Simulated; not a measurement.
# Na on Al(111): change of the work function

Aim: the work function of Al(111) at several coverages of Na (fcc site), and the dipole that each adsorbate carries.

Calculated with an electronic-structure code; plane-wave DFT, PBE, built-in PAW.

### 1. The structure

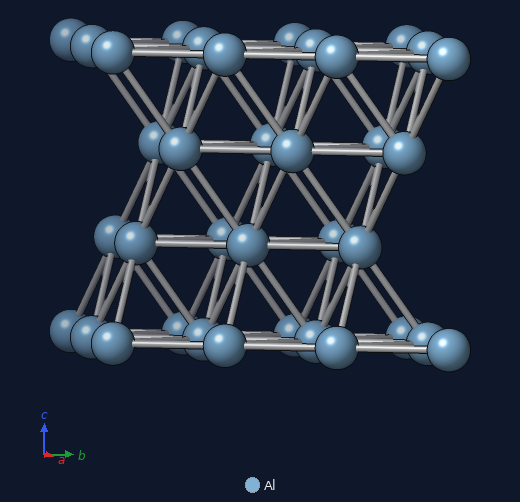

The cell as given, from the side, with the c axis up (aluminium light blue). 2×3×1 cells are drawn. Some periodic images of atoms are drawn too.

The cell holds 4 atoms: 4 Al. Its edges and angles: a = 2.864 Å, b = 2.864 Å, c = 25.015 Å, α = 90.0°, β = 90.0°, γ = 60.0°. Vacuum lies along c.

### 2. The clean slab

The bare slab comes first, as the zero from which every change is counted. The two lowest layers are held at bulk places and the upper ones relax. The dipole correction removes the false field that a one-sided slab makes across the periodic vacuum, so each face gets a flat vacuum level of its own.

The input, input.yaml:

```yaml
crystal:
  lattice:
    - [2.8637824638, 0.0, 0.0]
    - [1.4318912319, 2.4801083646, 0.0]
    - [0.0, 0.0, 25.0148057707]
  atoms:
    - { symbol: Al, position: [0.0, 0.0, 0.3597869231] }
    - { symbol: Al, position: [0.3333333333, 0.3333333333, 0.4532623077] }
    - { symbol: Al, position: [0.6666666667, 0.6666666667, 0.5467376923] }
    - { symbol: Al, position: [0.0, 0.0, 0.6402130769] }
kpoints:
  mp_grid: { grid: [12, 12, 1] }
hamiltonian:
  xc: pbe
scf:
  occupations: { method: fermi_dirac, width: 0.1 }
  convergence: { dr2_threshold: 1.0e-08 }
efield:
  axis: 3
  dipole_correction: true
  ramp_position: 0.97
  ramp_width: 0.06
relax:
  f_tol: 0.02
  max_steps: 60
  constraints: [{ sites: [0, 1] }]
output:
  write_potential: true
  write_density: true
  volumetric_format: npy
```

Launch:

```sh
$ dft run input.yaml --threads 2 --pin off --max-ram 3072MiB --backend cpu --events-out ev --progress --plain --runs-dir out
```

Numbers of over 12 decimals in the logs are rounded to 6 here.

The log of the run:

```text
Engine: dft, aarch64-unknown-linux-gnu
Pseudopotentials: kind: paw
Pseudopotential: Al, paw, valence charge 3, recommended cutoff 420 eV (normal), Al.paw
Functional definition: PBE
  parameter kappa = 0.804
  parameter beta = 0.066725
  exchange = pbe_x(kappa = kappa, mu = beta*pi^2/3)
  correlation = pbe_c(beta = beta)
Crystal: 4 atoms, lattice volume = 177.667 Å³
Basis set: ecut = 420 eV, 3467 PW (Γ), exchange–correlation on 40×40×360 points (8 copies of the dense FFT grid, shifted against one another)
Bands: 10, of which v1, the nominal top of the filled ones, is band 6 counted from 1 (5 counted from 0)
Symmetry: 6 space group operations
k-points: 19 of 144 (time reversal used)
Non-local potential: Al, projectors of the file, l = 0: 2, l = 1: 2, l = 2: 1
PAW form: soft (Blöchl's): semilocal exchange-correlation on the pseudo side does not see the compensation charge
PAW one-centre angular grid: Al, 110 points (default); XC on 64 Gauss nodes
Initial density: superposition of atomic densities (neutral atoms: chi_scale 0, normalization atom), corrected by the library's trained network
Initial wavefunctions: pseudopotential atomic-orbital guess
Functional: x = pbe(κ = 0.804, μ = 0.219515), c = pbe(β = 0.066725)
SCF iter   1: F=—  HF=-2149.281065 eV  |F-HF|=—  |Δ(HF+E_count)|=         —  Δρ=1.37e-3  dr2=4.13e-2  ethr=1.77e-3  p=-0.000 e·Å  D=-1.79e-14 V/Å  ΔV_dip=0.00 eV  dr2_dipole=1.23e-6  V_vac-E_F(+/−)=3.96/3.96 eV  ⟨swp⟩=8.2  Hψ=1709  notcnv=0
efield: sawtooth ramp at fractional position 0.9700 (set: `efield.ramp_position`, or a place that a band, a saddle search or an elastic batch's reference lends), width 0.0600; the density the first Hamiltonian is built on has a dipole p = -0.000 e·Å; the dipole correction subtracts the counter field D = -1.79e-14 V/Å, which shifts the + side's vacuum level by +0.00 eV against the − side's; the planar-averaged density in the ramp window peaks in size at 6.8e-6 e/Å³
preconditioner: auto → LDOS  [metal: Δε(μ)=0.035 eV  Ē_g=6.481 eV  σ=0.100 eV  W_gap=0.09  n_scr=12 (ndim 8)  ℏωp=9.7 eV  f_vac=0.517  D(μ)=1.93/eV (n_scr^D=10)  β→1.0]
SCF iter   2: F=—  HF=-2149.278663 eV  |F-HF|=—  |Δ(HF+E_count)|=   2.40e-3  Δρ=4.15e-4  dr2=5.50e-4  ethr=3.44e-4  p=-0.000 e·Å  D=-2.16e-5 V/Å  ΔV_dip=0.00 eV  dr2_dipole=9.76e-7  V_vac-E_F(+/−)=4.05/4.05 eV  ⟨swp⟩=1.4  Hψ=364  notcnv=0
SCF iter   3: F=—  HF=-2149.278781 eV  |F-HF|=—  |Δ(HF+E_count)|=   1.18e-4  Δρ=1.46e-4  dr2=1.74e-4  ethr=4.59e-6  p=-0.000 e·Å  D=-1.13e-5 V/Å  ΔV_dip=0.00 eV  dr2_dipole=2.70e-9  V_vac-E_F(+/−)=4.05/4.05 eV  ⟨swp⟩=2.3  Hψ=349  notcnv=0
SCF iter   4: F=—  HF=-2149.278775 eV  |F-HF|=—  |Δ(HF+E_count)|=   6.37e-6  Δρ=2.72e-5  dr2=6.01e-6  ethr=1.45e-6  p=-0.000 e·Å  D=-4.98e-6 V/Å  ΔV_dip=0.00 eV  dr2_dipole=2.16e-9  V_vac-E_F(+/−)=4.05/4.05 eV  ⟨swp⟩=2.6  Hψ=311  notcnv=0
SCF iter   5: F=—  HF=-2149.278723 eV  |F-HF|=—  |Δ(HF+E_count)|=   5.23e-5  Δρ=8.22e-6  dr2=2.22e-7  ethr=5.01e-8  p=-0.000 e·Å  D=-2.02e-6 V/Å  ΔV_dip=0.00 eV  dr2_dipole=6.55e-11  V_vac-E_F(+/−)=4.05/4.05 eV  ⟨swp⟩=2.3  Hψ=315  notcnv=0
SCF iter   6: F=—  HF=-2149.278723 eV  |F-HF|=—  |Δ(HF+E_count)|=   3.20e-7  Δρ=1.90e-6  dr2=2.67e-8  ethr=1.85e-9  p=-0.000 e·Å  D=-6.70e-7 V/Å  ΔV_dip=0.00 eV  dr2_dipole=6.04e-14  V_vac-E_F(+/−)=4.05/4.05 eV  ⟨swp⟩=2.4  Hψ=314  notcnv=0
SCF iter   7: F=-2149.278723 eV  HF=-2149.278723 eV  |F-HF|=4.17e-9  |Δ(HF+E_count)|=   1.69e-8  Δρ=3.93e-7  dr2=9.44e-10  ethr=8.33e-11  p=-0.000 e·Å  D=-5.94e-8 V/Å  ΔV_dip=0.00 eV  dr2_dipole=3.99e-16  V_vac-E_F(+/−)=4.05/4.05 eV  ⟨swp⟩=9.1  Hψ=1233  notcnv=0
SCF 1 converged in 7 iterations: F = -2149.278723 eV  dr2 = 9.44e-10
  greatest PAW one-centre occupation: 0.462 electrons in one spin orbital (limit 2), on the Al atom at site 0 (counted from 0), in its partial waves of l = 0
relax step   1: F+E_penalty+E_count = -2149.27872285 eV  Δ(F+E_penalty+E_count) = +0.000e0 eV  max|allowed force component| = 1.320e-1 eV/Å  Δτ_max = 0.0000 Å  (7 SCF iters, accepted)
Initial density: handed on by an earlier stage of this run
Initial wavefunctions: those handed on with the density
iter 1 solved again at ethr=3.27e-4 eV; its pass at ethr=3.10e-3 eV (dr2=3.92e-2 eV) is discarded
SCF iter   1: F=—  HF=-2149.285075 eV  |F-HF|=—  |Δ(HF+E_count)|=         —  Δρ=1.34e-3  dr2=3.83e-2  ethr=3.27e-4  p=-0.000 e·Å  D=-6.16e-8 V/Å  ΔV_dip=0.00 eV  dr2_dipole=4.72e-3  V_vac-E_F(+/−)=4.05/4.05 eV  ⟨swp⟩=1.2  Hψ=1170  notcnv=0
efield: sawtooth ramp at fractional position 0.9700 (set: `efield.ramp_position`, or a place that a band, a saddle search or an elastic batch's reference lends), width 0.0600; the density the first Hamiltonian is built on has a dipole p = -0.000 e·Å; the dipole correction subtracts the counter field D = -6.16e-8 V/Å, which shifts the + side's vacuum level by +0.00 eV against the − side's; the planar-averaged density in the ramp window peaks in size at 1.7e-7 e/Å³
preconditioner: auto → LDOS  [metal: Δε(μ)=0.063 eV  Ē_g=6.503 eV  σ=0.100 eV  W_gap=0.15  n_scr=12 (ndim 8)  ℏωp=9.7 eV  f_vac=0.521  D(μ)=1.95/eV (n_scr^D=10)  β→1.0]
SCF iter   2: F=—  HF=-2149.281981 eV  |F-HF|=—  |Δ(HF+E_count)|=   3.09e-3  Δρ=4.25e-4  dr2=1.25e-3  ethr=3.19e-4  p=0.000 e·Å  D=1.81e-7 V/Å  ΔV_dip=-0.00 eV  dr2_dipole=2.59e-4  V_vac-E_F(+/−)=4.03/4.03 eV  ⟨swp⟩=2.1  Hψ=258  notcnv=0
SCF iter   3: F=—  HF=-2149.281851 eV  |F-HF|=—  |Δ(HF+E_count)|=   1.31e-4  Δρ=1.92e-4  dr2=2.96e-4  ethr=1.04e-5  p=0.000 e·Å  D=6.48e-5 V/Å  ΔV_dip=-0.00 eV  dr2_dipole=1.61e-6  V_vac-E_F(+/−)=4.02/4.02 eV  ⟨swp⟩=2.4  Hψ=337  notcnv=0
SCF iter   4: F=—  HF=-2149.281824 eV  |F-HF|=—  |Δ(HF+E_count)|=   2.69e-5  Δρ=2.12e-5  dr2=3.32e-6  ethr=2.46e-6  p=0.000 e·Å  D=8.41e-5 V/Å  ΔV_dip=-0.00 eV  dr2_dipole=8.91e-8  V_vac-E_F(+/−)=4.02/4.02 eV  ⟨swp⟩=2.3  Hψ=272  notcnv=0
SCF iter   5: F=—  HF=-2149.281817 eV  |F-HF|=—  |Δ(HF+E_count)|=   7.07e-6  Δρ=7.09e-6  dr2=1.96e-7  ethr=2.77e-8  p=0.000 e·Å  D=7.28e-5 V/Å  ΔV_dip=-0.00 eV  dr2_dipole=1.98e-8  V_vac-E_F(+/−)=4.02/4.02 eV  ⟨swp⟩=2.4  Hψ=343  notcnv=0
SCF iter   6: F=—  HF=-2149.281817 eV  |F-HF|=—  |Δ(HF+E_count)|=   1.41e-7  Δρ=1.35e-6  dr2=1.11e-8  ethr=1.64e-9  p=0.000 e·Å  D=6.54e-5 V/Å  ΔV_dip=-0.00 eV  dr2_dipole=2.52e-11  V_vac-E_F(+/−)=4.02/4.02 eV  ⟨swp⟩=2.5  Hψ=297  notcnv=0
SCF iter   7: F=-2149.281817 eV  HF=-2149.281817 eV  |F-HF|=2.27e-9  |Δ(HF+E_count)|=   5.33e-9  Δρ=3.42e-7  dr2=8.96e-10  ethr=8.33e-11  p=0.000 e·Å  D=6.31e-5 V/Å  ΔV_dip=-0.00 eV  dr2_dipole=4.00e-14  V_vac-E_F(+/−)=4.02/4.02 eV  ⟨swp⟩=9.1  Hψ=1237  notcnv=0
SCF 2 converged in 7 iterations: F = -2149.281817 eV  dr2 = 8.96e-10
  greatest PAW one-centre occupation: 0.463 electrons in one spin orbital (limit 2), on the Al atom at site 3 (counted from 0), in its partial waves of l = 0
relax step   2: F+E_penalty+E_count = -2149.28181683 eV  Δ(F+E_penalty+E_count) = -3.094e-3 eV  max|allowed force component| = 5.697e-2 eV/Å  Δτ_max = 0.0619 Å  (7 SCF iters, accepted)
SCF iter   1: F=—  HF=-2149.282212 eV  |F-HF|=—  |Δ(HF+E_count)|=         —  Δρ=2.15e-4  dr2=1.06e-3  ethr=4.10e-5  p=0.000 e·Å  D=6.31e-5 V/Å  ΔV_dip=-0.00 eV  dr2_dipole=1.83e-4  V_vac-E_F(+/−)=4.02/4.02 eV  ⟨swp⟩=2.3  Hψ=665  notcnv=0
efield: sawtooth ramp at fractional position 0.9700 (set: `efield.ramp_position`, or a place that a band, a saddle search or an elastic batch's reference lends), width 0.0600; the density the first Hamiltonian is built on has a dipole p = 0.000 e·Å; the dipole correction subtracts the counter field D = 6.31e-5 V/Å, which shifts the + side's vacuum level by -0.00 eV against the − side's; the planar-averaged density in the ramp window peaks in size at 5.2e-8 e/Å³
preconditioner: auto → LDOS  [metal: Δε(μ)=0.068 eV  Ē_g=6.492 eV  σ=0.100 eV  W_gap=0.16  n_scr=12 (ndim 8)  ℏωp=9.7 eV  f_vac=0.520  D(μ)=1.91/eV (n_scr^D=10)  β→1.0]
SCF iter   2: F=—  HF=-2149.282107 eV  |F-HF|=—  |Δ(HF+E_count)|=   1.06e-4  Δρ=1.28e-4  dr2=8.40e-5  ethr=8.83e-6  p=0.000 e·Å  D=7.97e-5 V/Å  ΔV_dip=-0.00 eV  dr2_dipole=8.16e-7  V_vac-E_F(+/−)=4.02/4.02 eV  ⟨swp⟩=1.6  Hψ=363  notcnv=0
SCF iter   3: F=—  HF=-2149.282096 eV  |F-HF|=—  |Δ(HF+E_count)|=   1.10e-5  Δρ=2.29e-5  dr2=9.95e-6  ethr=7.00e-7  p=-0.000 e·Å  D=-1.38e-5 V/Å  ΔV_dip=0.00 eV  dr2_dipole=1.95e-6  V_vac-E_F(+/−)=4.02/4.02 eV  ⟨swp⟩=2.7  Hψ=381  notcnv=0
SCF iter   4: F=—  HF=-2149.282096 eV  |F-HF|=—  |Δ(HF+E_count)|=   1.36e-7  Δρ=5.61e-6  dr2=6.74e-7  ethr=8.29e-8  p=-0.000 e·Å  D=-3.55e-5 V/Å  ΔV_dip=0.00 eV  dr2_dipole=1.17e-7  V_vac-E_F(+/−)=4.02/4.02 eV  ⟨swp⟩=1.4  Hψ=224  notcnv=0
SCF iter   5: F=-2149.282096 eV  HF=-2149.282096 eV  |F-HF|=7.76e-9  |Δ(HF+E_count)|=   4.75e-8  Δρ=9.72e-7  dr2=3.57e-9  ethr=8.33e-11  p=-0.000 e·Å  D=-4.17e-5 V/Å  ΔV_dip=0.00 eV  dr2_dipole=5.02e-10  V_vac-E_F(+/−)=4.02/4.02 eV  ⟨swp⟩=8.5  Hψ=1456  notcnv=0
SCF 3 converged in 5 iterations: F = -2149.282096 eV  dr2 = 3.57e-9
  greatest PAW one-centre occupation: 0.463 electrons in one spin orbital (limit 2), on the Al atom at site 0 (counted from 0), in its partial waves of l = 0
relax step   3: F+E_penalty+E_count = -2149.28209604 eV  Δ(F+E_penalty+E_count) = -2.792e-4 eV  max|allowed force component| = 2.389e-3 eV/Å  Δτ_max = 0.0093 Å  (5 SCF iters, accepted)
NSCF: frozen V_eff on 19 k-points
the band table was solved once a step of the walk had ended and its energy, with any forces and stress, was formed, with the checks that follow a solve (2032 applications of the Hamiltonian). They found nothing against the state; the energy, forces and stress were not computed again (output.eigenvalues in the input reference)
WARN: The input density's exchange-correlation potential varies sharply where the density is thin. Do not read a vacuum level from v_tot or v_xc, or from such a field of the output density. On a cell that repeats whose density bears no net charge and no dipole along the vacuum's axis use v_es (v_loc + v_h of the components); under efield.dipole_correction with no amplitude use v_es + v_field, which holds any external [...]
SCF converged after 5 iterations
Free energy (F): -2149.282096 eV
Harris-Foulkes:  -2149.282096 eV  (|F-HF|=7.76e-9)
Internal energy: -2149.219587 eV  (E = F + TS)
E sigma→0 (E₀):  -2149.250841 eV
Entropy (-TS):   -0.062509 eV (-15.627 meV/atom)
Fermi energy:    0.479266 eV
Dipole field:    D = -0.000074 V/Å  (p = -0.000072 e·Å, saw-weighted, corrected)
Work function:   Φ+ = 4.0205 eV   Φ− = 4.0187 eV
Levels:          The Fermi level and band energies are counted from a zero that moves with the ramp; work functions are not
--- Per-component energies (eV) ---
  E_band       = -44.413710
  E_kinetic    = 87.546439
  E_local      = -3014.590169  (includes V_loc(G=0)·N_el)
  E_nonlocal   = 41.703702
  E_hartree    = 1484.218618
  E_xc         = -156.809171
  E_vxc        = -112.957825  (∫ρ·V_xc dr)
  E_paw        = -1869.225999  (= ΣΔE_a)
  E_vpaw       = -14.554873  (= ΣTr[D̂ρ^β])
  E_aug_tail   = -0.000009  (compensation charges beyond the density's cutoff)
  E_efield     = 0.000000  (sawtooth field / dipole correction)
  E_vefield    = -0.000024  (∫n·V_field dr)
  E_ewald      = 1277.937003
  E_smearing   = -0.062509  (= −TS)
  E_closure    = 0.000000  (closes the sum)
  Σ components = -2149.282096   (vs F -2149.282096, Δ=0.00e0)
--- Forces (eV/Å), atoms counted from 1 ---
  atom   1  Al     0.00000000     0.00000000     0.01001899
  atom   2  Al    -0.00000000     0.00000000    -0.01099803
  atom   3  Al    -0.00000000     0.00000000    -0.00139940
  atom   4  Al    -0.00000000    -0.00000000     0.00238924
  max |Σ_I F_I| component: 1.08e-5 eV/Å
--- Band table (eV; the first three rows and the last of 19) ---
  k-point 0: bands = ["-10.3221", "-9.2285", "-7.6200", "-5.3461", "-2.8883", "0.0394", "2.5925", "4.0136", "4.4355", "5.4494"]
  k-point 1: bands = ["-10.1555", "-9.0628", "-7.4556", "-5.1818", "-2.7320", "0.1950", "2.7478", "4.1769", "4.6017", "5.6108"]
  k-point 2: bands = ["-9.6568", "-8.5668", "-6.9634", "-4.6912", "-2.2635", "0.6555", "3.1920", "4.6420", "5.0801", "5.6506"]
  k-point 18: bands = ["-2.6054", "-2.5276", "-2.5272", "-1.6010", "-1.5972", "-1.4746", "-0.1635", "-0.1632", "0.8321", "2.3628"]
--- Relaxed structure (3 steps of the walk, 3 accepted, 0 SCFs on fresh bases) ---
  F+E_penalty+E_count = -2149.28209604 eV   max|allowed force component| = 2.389e-3 eV/Å
  atoms:
    - { symbol: Al, position: [0.0, 0.0, 0.3597869231] }
    - { symbol: Al, position: [0.333333, 0.333333, 0.453262] }
    - { symbol: Al, position: [0.666667, 0.666667, 0.544636] }
    - { symbol: Al, position: [0, 0, 0.637923] }
```

Run time: 4 s. Hardware: 2 threads of Arm Neoverse V2, shared host; peak memory 0.35 GiB; 7.7 s of CPU time.

Step by step:

| step | energy less that of the first step (eV) | largest force component (eV/Å) |
| --- | --- | --- |
| 1 | 0.0000 | 0.1320 |
| 2 | -0.0031 | 0.0570 |
| 3 | -0.0034 | 0.0024 |

The run keeps the 6 symmetry operations that it works with, so distortions that break them were not tested.

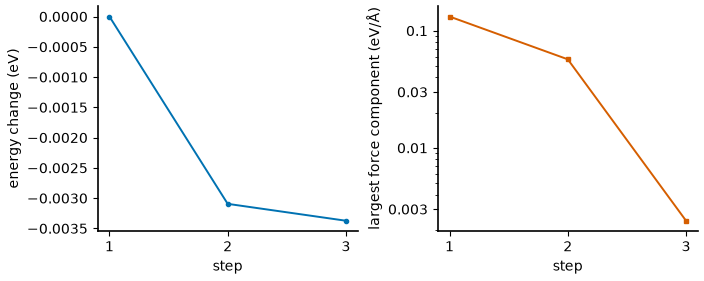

Energy and largest force along the relaxation.

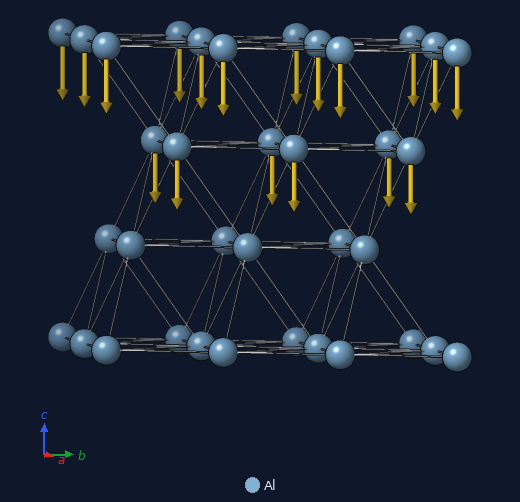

Displacements in the relaxation, exaggerated; the longest in the cell stands for 0.06 Å. 2×3×1 cells are drawn. Some periodic images of atoms are drawn too.

The atoms that moved most (Å):

| atom | dx | dy | dz | length |
| --- | --- | --- | --- | --- |
| Al4 | 0.000 | 0.000 | -0.057 | 0.057 |
| Al3 | 0.000 | 0.000 | -0.053 | 0.053 |

Numbers from this step:

| Property | Result |
| --- | --- |
| energy at zero smearing | -2149.2508 eV |
| work function, upper face | 4.021 eV |
| dipole along the normal | -7.24e-5 e·Å |

Running mean over 2.338 Å of the planar mean; the ramp of the sawtooth is left out. Electron's electrostatic potential energy less the Fermi level against z:

| z (Å) | electron's electrostatic potential energy less the Fermi level (eV) |
| --- | --- |
| 4 | 4.02 |
| 6 | 3.92 |
| 8 | -1.37 |
| 10 | -4.58 |
| 12 | -4.78 |
| 14 | -4.62 |
| 16 | -4.37 |
| 18 | 3.02 |
| 20 | 4.01 |

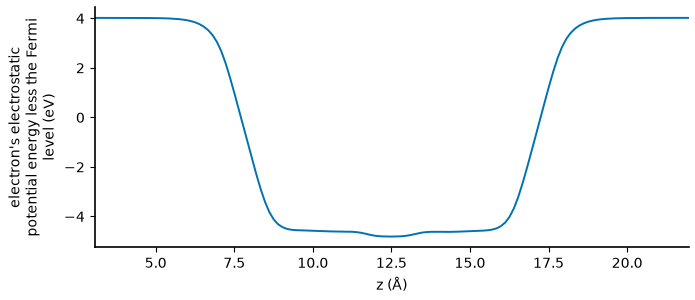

Electron's electrostatic potential energy less the Fermi level against z.

The relaxation took 3 steps and lowered the energy by 0.0034 eV; the largest force on the free atoms ends at 0.0024 eV/Å.

The work function of the upper face is 4.02 eV.

(Part 1 of 3 ends here.)

[Logs are printed without paths, hosts, clocks, repeated set-up lines and the standing remarks that a program may print on its own settings, such as how far it seeks lower states.]

[Hosts, paths, dates, database ids (printed as entryN), source tags and the programs' standing remarks are cut or masked in the printed files.]

[Maps of the electrostatic potential energy from the program leave out the sawtooth potential of an applied field or a dipole correction, so their vacuum need not be flat; planar profiles and work functions include it.]
